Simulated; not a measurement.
**Run report: CH₆GaN (charge +1), geometry relaxation**

- system: CH₆GaN, charge +1, multiplicity 2
- method: HF/STO-3G, UHF

The geometry was optimised with HF/STO-3G. Figures and captions count atoms from 1; the log counts them from 0 in places.

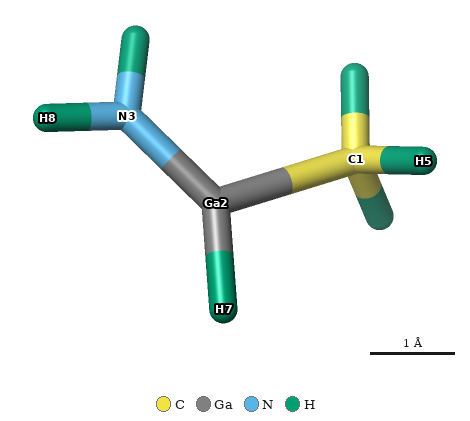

The starting structure (stick view, seen at a tilt; atoms are numbered from 1 in the order of the input). Sticks mark near contacts.

## Summary

| quantity | value |
| --- | --- |
| outcome | converged |
| total energy | −1995.472856 hartree |
| basis functions | 34 |
| largest force | 0.002 eV/Å |
| ⟨S²⟩ | 0.753 |
| SCF solution under orbital rotations | stable |
| hardware | 1 thread of Arm Neoverse V2, 112 GiB of memory available, shared host |
| wall time | 13 s |
| peak memory | 0.1 GiB |

## Input
```yaml
crystal:
  periodic: [false, false, false]
  atoms:
    - {symbol: C, position_ang: [-0.246107, 0.837351, -1.001259]}
    - {symbol: Ga, position_ang: [0.525679, -0.622651, 0.028042]}
    - {symbol: N, position_ang: [-0.024244, -0.756810, 1.419599]}
    - {symbol: H, position_ang: [-0.713093, 0.478424, -1.909757]}
    - {symbol: H, position_ang: [0.510695, 1.547424, -1.310116]}
    - {symbol: H, position_ang: [-0.999130, 1.396742, -0.461346]}
    - {symbol: H, position_ang: [1.472573, -1.295353, -0.732176]}
    - {symbol: H, position_ang: [0.212298, -1.429497, 2.143491]}
    - {symbol: H, position_ang: [-0.738672, -0.155629, 1.823523]}
basis:
  gaussian:
    orbitals: STO-3G
total_charge: 1
magnetization:
  spin_polarized: true
  initial_magnetization: 1
hamiltonian:
  xc: hf
relax: {}
```

Launch command:
```bash
dft run input.yaml --threads 1 --pin off --max-ram 3480MiB --events-out events.jsonl --progress --plain --runs-dir runs
```

## Output
```
The last accepted step is kept in runs//last_step.txt (removed where the run ends without a failure and the disk answers)
Functional definition: HF
  name "HF"
  exchange = exact_x
  correlation = 0
424 factors; integrals over basis functions are off by at most 2.0e-5 eV
mean field evaluation 1: about -54292.9905 eV, gradient 2.9e1 eV
mean field evaluation 2: about -54293.0515 eV, gradient 2.9e1 eV
mean field evaluation 4: about -54297.7595 eV, gradient 4.0e0 eV
mean field evaluation 8: about -54298.4389 eV, gradient 2.3e-1 eV
mean field evaluation 16: about -54298.4534 eV, gradient 1.1e-5 eV
mean field evaluation 32: about -54298.2871 eV, gradient 7.1e-1 eV
mean field evaluation 64: about -54298.0239 eV, gradient 4.5e0 eV
mean field evaluation 96: about -54298.3328 eV, gradient 5.8e-1 eV
mean field evaluation 128: about -54294.3190 eV, gradient 6.6e0 eV
mean field -54298.45341981 eV, -1995.4313583642 hartree, gradient 8.5e-7 eV, S^2 0.754265; 3 other end points of the search recorded, 0 dependent functions left out
the calculation of the forces begins
reference -54298.45341981 eV, -1995.4313583642 hartree; 25, 24 occupied and 9, 10 virtual orbitals, 424 factors
relax step   1: F+E_penalty+E_count = -54298.45341981 eV  Δ(F+E_penalty+E_count) = +0.000e0 eV  max|allowed force component| = 7.634e0 eV/Å  Δτ_max = 0.0000 Å  (313 SCF iters, accepted)
these checks for a lower state are left out or cut short: starts, cluster_reference, orbital_swaps, neighbouring_geometries, increment
424 factors; integrals over basis functions are off by at most 2.0e-5 eV
mean field evaluation 160: about -54299.2011 eV, gradient 3.9e-5 eV
mean field -54299.20113432 eV, -1995.4588363657 hartree, gradient 2.2e-6 eV, S^2 0.752610; 0 other end points of the search recorded, 0 dependent functions left out
the calculation of the forces begins
reference -54299.20113432 eV, -1995.4588363657 hartree; 25, 24 occupied and 9, 10 virtual orbitals, 424 factors
relax step   2: F+E_penalty+E_count = -54299.20113432 eV  Δ(F+E_penalty+E_count) = -7.477e-1 eV  max|allowed force component| = 3.899e0 eV/Å  Δτ_max = 0.1188 Å  (112 SCF iters, accepted)
these checks for a lower state are left out or cut short: starts, cluster_reference, orbital_swaps, neighbouring_geometries, increment
424 factors; integrals over basis functions are off by at most 2.6e-5 eV
mean field -54299.51531135 eV, -1995.4703821586 hartree, gradient 6.5e-7 eV, S^2 0.752272; 0 other end points of the search recorded, 0 dependent functions left out
the calculation of the forces begins
reference -54299.51531135 eV, -1995.4703821586 hartree; 25, 24 occupied and 9, 10 virtual orbitals, 424 factors
relax step   3: F+E_penalty+E_count = -54299.51531135 eV  Δ(F+E_penalty+E_count) = -3.142e-1 eV  max|allowed force component| = 8.673e-1 eV/Å  Δτ_max = 0.1928 Å  (135 SCF iters, accepted)
these checks for a lower state are left out or cut short: starts, cluster_reference, orbital_swaps, neighbouring_geometries, increment
424 factors; integrals over basis functions are off by at most 2.7e-5 eV
mean field evaluation 192: about -54299.5666 eV, gradient 8.6e-2 eV
mean field -54299.56665178 eV, -1995.4722688849 hartree, gradient 1.1e-6 eV, S^2 0.752952; 0 other end points of the search recorded, 0 dependent functions left out
the calculation of the forces begins
reference -54299.56665178 eV, -1995.4722688849 hartree; 25, 24 occupied and 9, 10 virtual orbitals, 424 factors
relax step   4: F+E_penalty+E_count = -54299.56665178 eV  Δ(F+E_penalty+E_count) = -5.134e-2 eV  max|allowed force component| = 5.097e-1 eV/Å  Δτ_max = 0.2000 Å  (104 SCF iters, accepted)
these checks for a lower state are left out or cut short: starts, cluster_reference, orbital_swaps, neighbouring_geometries, increment
424 factors; integrals over basis functions are off by at most 2.5e-5 eV
mean field -54299.57882951 eV, -1995.4727164081 hartree, gradient 2.0e-6 eV, S^2 0.752672; 0 other end points of the search recorded, 0 dependent functions left out
the calculation of the forces begins
reference -54299.57882951 eV, -1995.4727164081 hartree; 25, 24 occupied and 9, 10 virtual orbitals, 424 factors
relax step   5: F+E_penalty+E_count = -54299.57882951 eV  Δ(F+E_penalty+E_count) = -1.218e-2 eV  max|allowed force component| = 3.217e-1 eV/Å  Δτ_max = 0.0829 Å  (76 SCF iters, accepted)
these checks for a lower state are left out or cut short: starts, cluster_reference, orbital_swaps, neighbouring_geometries, increment
424 factors; integrals over basis functions are off by at most 2.5e-5 eV
mean field evaluation 224: about -54299.5823 eV, gradient 1.3e-5 eV
mean field -54299.58225646 eV, -1995.4728423462 hartree, gradient 2.5e-6 eV, S^2 0.752826; 0 other end points of the search recorded, 0 dependent functions left out
the calculation of the forces begins
reference -54299.58225646 eV, -1995.4728423462 hartree; 25, 24 occupied and 9, 10 virtual orbitals, 424 factors
relax step   6: F+E_penalty+E_count = -54299.58225646 eV  Δ(F+E_penalty+E_count) = -3.427e-3 eV  max|allowed force component| = 7.980e-2 eV/Å  Δτ_max = 0.0405 Å  (90 SCF iters, accepted)
these checks for a lower state are left out or cut short: starts, cluster_reference, orbital_swaps, neighbouring_geometries, increment
424 factors; integrals over basis functions are off by at most 2.5e-5 eV
mean field -54299.58242004 eV, -1995.4728483577 hartree, gradient 1.9e-6 eV, S^2 0.752764; 0 other end points of the search recorded, 0 dependent functions left out
the calculation of the forces begins
reference -54299.58242004 eV, -1995.4728483577 hartree; 25, 24 occupied and 9, 10 virtual orbitals, 424 factors
relax step   7: F+E_penalty+E_count = -54299.58242004 eV  Δ(F+E_penalty+E_count) = -1.636e-4 eV  max|allowed force component| = 2.984e-2 eV/Å  Δτ_max = 0.0093 Å  (78 SCF iters, accepted)
these checks for a lower state are left out or cut short: starts, cluster_reference, orbital_swaps, neighbouring_geometries, increment
424 factors; integrals over basis functions are off by at most 2.5e-5 eV
mean field evaluation 256: about -54299.5826 eV, gradient 1.0e-5 eV
mean field -54299.58259980 eV, -1995.4728549637 hartree, gradient 1.2e-6 eV, S^2 0.752761; 0 other end points of the search recorded, 0 dependent functions left out
the calculation of the forces begins
reference -54299.58259980 eV, -1995.4728549637 hartree; 25, 24 occupied and 9, 10 virtual orbitals, 424 factors
relax step   8: F+E_penalty+E_count = -54299.58259980 eV  Δ(F+E_penalty+E_count) = -1.798e-4 eV  max|allowed force component| = 2.017e-2 eV/Å  Δτ_max = 0.0083 Å  (103 SCF iters, accepted)
these checks for a lower state are left out or cut short: starts, cluster_reference, orbital_swaps, neighbouring_geometries, increment
424 factors; integrals over basis functions are off by at most 2.5e-5 eV
mean field -54299.58262194 eV, -1995.4728557774 hartree, gradient 1.8e-7 eV, S^2 0.752770; 0 other end points of the search recorded, 0 dependent functions left out
the calculation of the forces begins
reference -54299.58262194 eV, -1995.4728557774 hartree; 25, 24 occupied and 9, 10 virtual orbitals, 424 factors
relax step   9: F+E_penalty+E_count = -54299.58262194 eV  Δ(F+E_penalty+E_count) = -2.214e-5 eV  max|allowed force component| = 1.693e-3 eV/Å  Δτ_max = 0.0018 Å  (120 SCF iters, accepted)
424 factors; integrals over basis functions are off by at most 2.5e-5 eV
mean field evaluation 288: about -54299.5826 eV, gradient 4.6e-5 eV
mean field evaluation 320: about -54299.5194 eV, gradient 7.0e-1 eV
mean field evaluation 352: about -54299.4395 eV, gradient 4.9e-1 eV
mean field evaluation 384: about -54299.3763 eV, gradient 1.6e-1 eV
mean field evaluation 416: about -54299.5109 eV, gradient 7.4e-2 eV
```

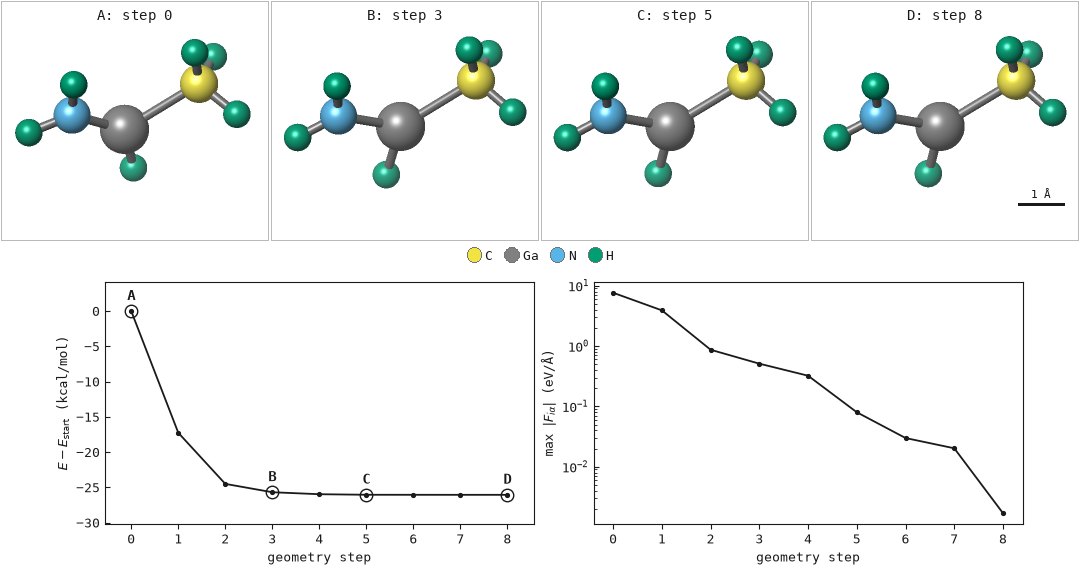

Frames of the relaxation (ball-and-stick view, seen at a tilt) above the curves, on which the letters mark them (the first geometry is step 0 here and step 1 in the log).

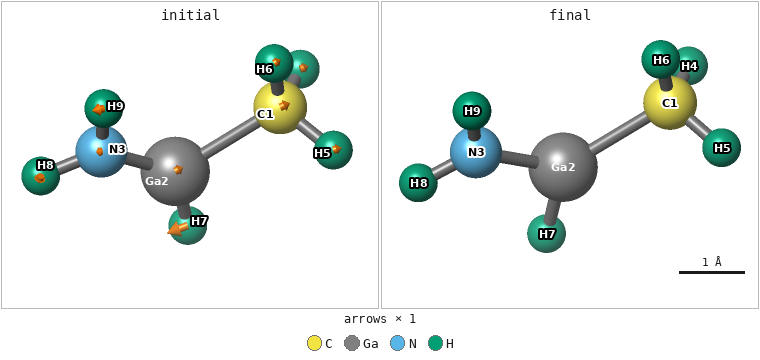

Before (left) and after (right) the relaxation, at one scale (ball-and-stick view, seen at a tilt). The orange arrows give the displacements, at true length. The atom that moves furthest after the best rigid fit is H7 (0.35 Å). Largest moves by element: H 0.35 Å, C 0.17 Å, Ga 0.14 Å, N 0.09 Å. Among the contacts that change: Ga2–N3 1.502 → 1.665 Å, Ga2–H7 1.388 → 1.530 Å, C1–Ga2 1.946 → 1.973 Å, N3–H8 1.016 → 1.021 Å. Among the angles that change: N3–Ga2–H7 135.5° → 111.4°, C1–Ga2–H7 110.1° → 128.2°, C1–Ga2–N3 114.3° → 120.3°. The energy falls by 26.0 kcal/mol in 8 geometry steps. The largest force component goes from 7.6 to 0.0017 eV/Å. (Atoms are counted from 1 in the order of the input.)

```
mean field -54299.58262194 eV, -1995.4728557774 hartree, gradient 2.7e-6 eV, S^2 0.752770; 4 other end points of the search recorded, 0 dependent functions left out
the calculation of the forces begins
reference -54299.58262194 eV, -1995.4728557774 hartree; 25, 24 occupied and 9, 10 virtual orbitals, 424 factors
Total energy: -54299.58262194 eV, -1995.4728557774 hartree
Atom 0 at    -0.293223     0.953835    -1.114223 Å, force     0.000615    -0.001693     0.000070 eV/Å
Atom 1 at     0.479431    -0.524319    -0.061090 Å, force     0.000525    -0.000165     0.000149 eV/Å
Atom 2 at    -0.025168    -0.796848     1.501727 Å, force     0.000870    -0.001065    -0.000388 eV/Å
Atom 3 at    -0.745455     0.560183    -2.017912 Å, force    -0.000381     0.000684    -0.000132 eV/Å
Atom 4 at     0.489070     1.651581    -1.392418 Å, force    -0.000605     0.000182     0.000140 eV/Å
Atom 5 at    -1.047098     1.475280    -0.536091 Å, force     0.000019     0.000814    -0.000108 eV/Å
Atom 6 at     1.548159    -1.532250    -0.487510 Å, force    -0.000213     0.000206     0.000402 eV/Å
Atom 7 at     0.324272    -1.537705     2.110371 Å, force    -0.000226     0.000498    -0.000421 eV/Å
Atom 8 at    -0.729990    -0.249757     1.997147 Å, force    -0.000603     0.000540     0.000288 eV/Å
Dipole moment:    -0.055966    -0.068692     0.243287 e Å
```

## Trajectory as extended XYZ (Å, eV, eV/Å), 9 frames, from step=1 to step=9
```
9
Properties=species:S:1:pos:R:3:forces:R:3 step=1 energy=-54298.45342
C    -0.2461    0.8374   -1.0013   -0.5004   0.6974  -0.2151
Ga    0.5257   -0.6227    0.0280    0.5032   3.1122  -6.6880
N    -0.0242   -0.7568    1.4196   -2.8565  -0.9208   7.6337
H    -0.7131    0.4784   -1.9098    0.0617  -0.2730  -0.0014
H     0.5107    1.5474   -1.3101    0.2376  -0.1169   0.0840
H    -0.9991    1.3967   -0.4613    0.0275  -0.1273   0.1716
H     1.4726   -1.2954   -0.7322    2.4859  -2.1637  -1.2753
H     0.2123   -1.4295    2.1435    0.1412  -0.2707   0.1954
H    -0.7387   -0.1556    1.8235   -0.1002   0.0629   0.0951
9
Properties=species:S:1:pos:R:3:forces:R:3 step=2 energy=-54299.20113
C    -0.2691    0.8756   -1.0222   -0.0971   0.1938  -0.1503
Ga    0.5234   -0.5971   -0.0136    0.4707   1.3490  -3.4217
N    -0.0392   -0.7556    1.4485   -1.2360  -0.7292   3.8990
H    -0.7243    0.4812   -1.9243   -0.0010   0.0746   0.0110
H     0.5153    1.5641   -1.3178   -0.0692   0.0127  -0.0226
H    -1.0179    1.4171   -0.4580    0.0383  -0.0448   0.0015
H     1.5535   -1.3815   -0.7447    0.7664  -0.8702  -0.0253
H     0.2127   -1.4410    2.1634    0.1640  -0.0971  -0.1670
H    -0.7545   -0.1629    1.8687   -0.0362   0.1112  -0.1246
9
Properties=species:S:1:pos:R:3:forces:R:3 step=3 energy=-54299.51531
C    -0.2879    0.9225   -1.0680    0.0368   0.0444  -0.1512
Ga    0.5173   -0.5641   -0.0597    0.4487  -0.0425  -0.8673
N    -0.0415   -0.7728    1.4834   -0.0357  -0.3682   0.7498
H    -0.7558    0.5447   -1.9700   -0.0407  -0.0336   0.0193
H     0.4824    1.6254   -1.3643    0.0191   0.0214   0.0474
H    -1.0292    1.4383   -0.4724   -0.0371   0.0232   0.0346
H     1.6242   -1.5233   -0.6349   -0.5004   0.2677   0.5608
H     0.2468   -1.4810    2.1638    0.0914   0.0266  -0.2416
H    -0.7564   -0.1897    1.9220    0.0180   0.0611  -0.1519
9
Properties=species:S:1:pos:R:3:forces:R:3 step=4 energy=-54299.56665
C    -0.2998    0.9575   -1.1055    0.0377   0.0065  -0.1085
Ga    0.4814   -0.5189   -0.0703    0.4476  -0.5097   0.0312
N    -0.0171   -0.8017    1.4887   -0.2532   0.4330  -0.3012
H    -0.7624    0.5639   -2.0029   -0.0329   0.0092  -0.0421
H     0.4817    1.6501   -1.3949    0.0165   0.0441  -0.0167
H    -1.0447    1.4840   -0.5220   -0.0236  -0.0017   0.0502
H     1.5651   -1.5586   -0.4471   -0.2349   0.3072  -0.0739
H     0.3254   -1.5361    2.1000    0.0532  -0.1757   0.2172
H    -0.7295   -0.2402    1.9541   -0.0105  -0.1128   0.2438
9
Properties=species:S:1:pos:R:3:forces:R:3 step=5 energy=-54299.57883
C    -0.2928    0.9556   -1.1195    0.1030   0.0870  -0.3217
Ga    0.4653   -0.5094   -0.0475    0.0083   0.0152  -0.0564
N    -0.0286   -0.8016    1.5129    0.1325  -0.1750   0.0201
H    -0.7453    0.5478   -2.0232    0.1049   0.0951   0.1973
H     0.5020    1.6433   -1.4080   -0.1829  -0.1498   0.0525
H    -1.0439    1.4969   -0.5599   -0.0606   0.0340   0.0600
H     1.5364   -1.5049   -0.4836    0.0390  -0.0559  -0.0020
H     0.3330   -1.5568    2.0980   -0.0328   0.0624   0.0056
H    -0.7261   -0.2710    2.0309   -0.1112   0.0871   0.0445
9
Properties=species:S:1:pos:R:3:forces:R:3 step=6 energy=-54299.58226
C    -0.2936    0.9547   -1.1121    0.0359  -0.0337  -0.0604
Ga    0.4822   -0.5248   -0.0632   -0.0759   0.0418   0.0798
N    -0.0251   -0.7956    1.5000    0.0005   0.0162  -0.0220
H    -0.7438    0.5579   -2.0157    0.0043   0.0246  -0.0029
H     0.4883    1.6531   -1.3899   -0.0068  -0.0006  -0.0093
H    -1.0492    1.4764   -0.5377   -0.0153  -0.0037   0.0400
H     1.5461   -1.5361   -0.4861    0.0330  -0.0184  -0.0187
H     0.3258   -1.5355    2.1082    0.0049  -0.0251   0.0187
H    -0.7309   -0.2501    1.9966    0.0195  -0.0010  -0.0252
9
Properties=species:S:1:pos:R:3:forces:R:3 step=7 energy=-54299.58242
C    -0.2926    0.9530   -1.1155   -0.0183   0.0069   0.0286
Ga    0.4785   -0.5253   -0.0617    0.0298  -0.0090  -0.0243
N    -0.0249   -0.7963    1.5015   -0.0125   0.0100   0.0003
H    -0.7450    0.5635   -2.0207   -0.0065  -0.0184   0.0047
H     0.4877    1.6536   -1.3922    0.0066   0.0008   0.0159
H    -1.0467    1.4690   -0.5325    0.0005   0.0208  -0.0282
H     1.5482   -1.5328   -0.4858   -0.0011  -0.0067  -0.0028
H     0.3225   -1.5381    2.1100    0.0042   0.0023   0.0020
H    -0.7277   -0.2466    1.9969   -0.0028  -0.0067   0.0040
9
Properties=species:S:1:pos:R:3:forces:R:3 step=8 energy=-54299.58260
C    -0.2934    0.9542   -1.1147    0.0038  -0.0147   0.0169
Ga    0.4788   -0.5240   -0.0606    0.0044  -0.0082   0.0033
N    -0.0251   -0.7972    1.5028    0.0010   0.0100  -0.0202
H    -0.7444    0.5597   -2.0185   -0.0030   0.0014  -0.0083
H     0.4895    1.6515   -1.3919    0.0020   0.0073  -0.0050
H    -1.0479    1.4756   -0.5375   -0.0021   0.0040   0.0004
H     1.5478   -1.5318   -0.4892   -0.0092   0.0071   0.0072
H     0.3243   -1.5382    2.1110    0.0045  -0.0074   0.0051
H    -0.7296   -0.2500    1.9986   -0.0013   0.0007   0.0006
9
Properties=species:S:1:pos:R:3:forces:R:3 step=9 energy=-54299.58262
C    -0.2932    0.9538   -1.1142    0.0006  -0.0017   0.0001
Ga    0.4794   -0.5243   -0.0611    0.0005  -0.0002   0.0001
N    -0.0252   -0.7968    1.5017    0.0009  -0.0011  -0.0004
H    -0.7455    0.5602   -2.0179   -0.0004   0.0007  -0.0001
H     0.4891    1.6516   -1.3924   -0.0006   0.0002   0.0001
H    -1.0471    1.4753   -0.5361    0.0000   0.0008  -0.0001
H     1.5482   -1.5322   -0.4875   -0.0002   0.0002   0.0004
H     0.3243   -1.5377    2.1104   -0.0002   0.0005  -0.0004
H    -0.7300   -0.2498    1.9971   -0.0006   0.0005   0.0003
```

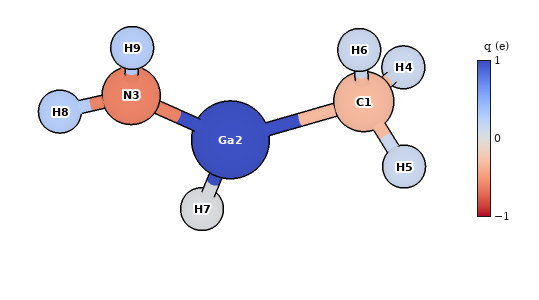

Mulliken charges, as the colour of each atom (ball-and-stick view, seen at a tilt; atoms are numbered from 1 in the order of the input; Mulliken charges depend strongly on the basis). By element: C −0.32, Ga +0.98, N −0.60 and H +0.02 to +0.26 e.
